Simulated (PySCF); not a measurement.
Single-point calculation of CH$_{6}$Si

System: CH$_{6}$Si.
Method: RI-MP2/ccECP-cc-pVDZ, RHF, core potentials ccecp (PySCF 2.14.0).

A bond length was changed on purpose from its optimised value.

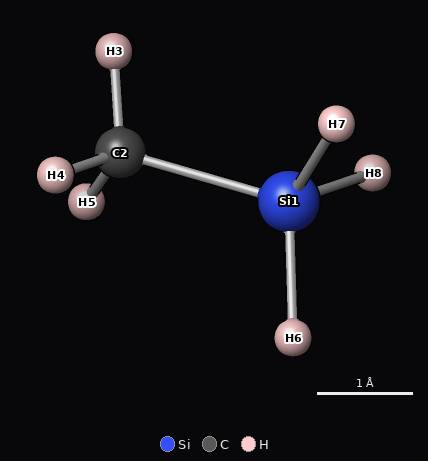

*The structure (ball-and-stick view, seen at a tilt; atoms are numbered from 1 in the order of the input).*

Bond lengths as drawn: C–H 1.09 Å, C–Si 1.90 Å and H–Si 1.47 to 1.61 Å.

### Input file (input.py)
```python
from pyscf import gto, scf, mp

mol = gto.Mole()
mol.atom = '''
Si     0.122093    -0.223277    -1.631130
C      0.130030    -0.235541     1.950694
H     -1.778858    -0.143984     2.700708
H      1.167301     1.370518     2.699857
H      1.006447    -1.939828     2.687555
H      2.728290    -0.276775    -2.564844
H     -1.261260     2.295961    -2.638738
H     -1.233728    -2.450225    -2.562898
'''
mol.charge = 0
mol.unit = 'bohr'
mol.ecp = 'ccecp'
mol.spin = 0
mol.max_memory = 1860
mol.basis = 'ccecp-cc-pvdz'
mol.verbose = 3
mol.build()

mf = scf.RHF(mol)
mf = mf.density_fit(auxbasis='aug-cc-pvtz-jkfit')
mf.kernel()

pt = mp.MP2(mf).density_fit().run()
e_tot = pt.e_tot
print('Final energy', e_tot)
dip = mf.dip_moment()
pop, q = mf.mulliken_pop()
```

Run on 1 thread of Arm Neoverse V2, 24 GiB of memory available, shared host.

Command:
```bash
OMP_NUM_THREADS=1 python input.py
```

### What the program printed
```
converged SCF energy = -12.7441522728134

WARN: Even tempered Gaussians are generated as DF auxbasis for  H Si C

E(DFRMP2) = -12.9992444661212  E_corr = -0.255092193307768
E(SCS-DFRMP2) = -13.0115859154605  E_corr = -0.267433642647048
Final energy -12.999244466121208
Dipole moment(X, Y, Z, Debye):  0.12075, -0.21934,  0.67982
 ** Mulliken pop  **
pop of  0 Si 3s           1.39877
pop of  0 Si 4s          -0.03441
pop of  0 Si 3px          0.47345
pop of  0 Si 3py          0.49514
pop of  0 Si 3pz          0.40938
pop of  0 Si 4px          0.25327
pop of  0 Si 4py          0.23175
pop of  0 Si 4pz          0.27013
pop of  0 Si 3dxy         0.04966
pop of  0 Si 3dyz         0.04293
pop of  0 Si 3dz^2        0.08049
pop of  0 Si 3dxz         0.04380
pop of  0 Si 3dx2-y2      0.05007
pop of  1 C 2s            1.53725
pop of  1 C 3s           -0.46444
pop of  1 C 2px           1.16105
pop of  1 C 2py           1.16044
pop of  1 C 2pz           1.19930
pop of  1 C 3px          -0.11573
pop of  1 C 3py          -0.11683
pop of  1 C 3pz          -0.16020
pop of  1 C 3dxy          0.00899
pop of  1 C 3dyz          0.00467
pop of  1 C 3dz^2         0.00857
pop of  1 C 3dxz          0.00476
pop of  1 C 3dx2-y2       0.00892
pop of  2 H 1s            1.26444
pop of  2 H 2s           -0.36349
pop of  2 H 2px           0.01489
pop of  2 H 2py           0.00477
pop of  2 H 2pz           0.00845
pop of  3 H 1s            1.26439
pop of  3 H 2s           -0.36332
pop of  3 H 2px           0.00773
pop of  3 H 2py           0.01193
pop of  3 H 2pz           0.00844
pop of  4 H 1s            1.26482
pop of  4 H 2s           -0.36314
pop of  4 H 2px           0.00688
pop of  4 H 2py           0.01281
pop of  4 H 2pz           0.00841
pop of  5 H 1s            1.37453
pop of  5 H 2s           -0.32765
pop of  5 H 2px           0.01060
pop of  5 H 2py           0.00076
pop of  5 H 2pz           0.00198
pop of  6 H 1s            1.29419
pop of  6 H 2s           -0.21371
pop of  6 H 2px           0.00224
pop of  6 H 2py           0.00633
pop of  6 H 2pz           0.00141
pop of  7 H 1s            1.37461
pop of  7 H 2s           -0.32775
pop of  7 H 2px           0.00335
pop of  7 H 2py           0.00801
pop of  7 H 2pz           0.00198
 ** Mulliken atomic charges  **
charge of    0Si =      0.23559
charge of    1C =     -0.23673
charge of    2H =      0.07096
charge of    3H =      0.07084
charge of    4H =      0.07022
charge of    5H =     -0.06022
charge of    6H =     -0.09046
charge of    7H =     -0.06020
```

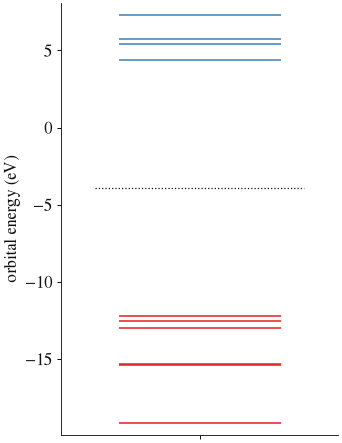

*Orbital energies near the frontier (SCF reference); the dotted line parts filled from empty levels, and levels within 0.02 eV of each other stand side by side.*

Highest filled −12.22 eV, lowest empty 4.38 eV, 16.60 eV apart.

### Summary

```tsv
quantity	value
outcome	converged
total energy	−12.999244 hartree
SCF energy	−12.744152 hartree
correlation energy	−0.255092 hartree
basis functions	56
HOMO of the SCF reference	−12.22 eV
LUMO of the SCF reference	4.38 eV
wall time	1.2 s
peak memory	0.13 GiB
```
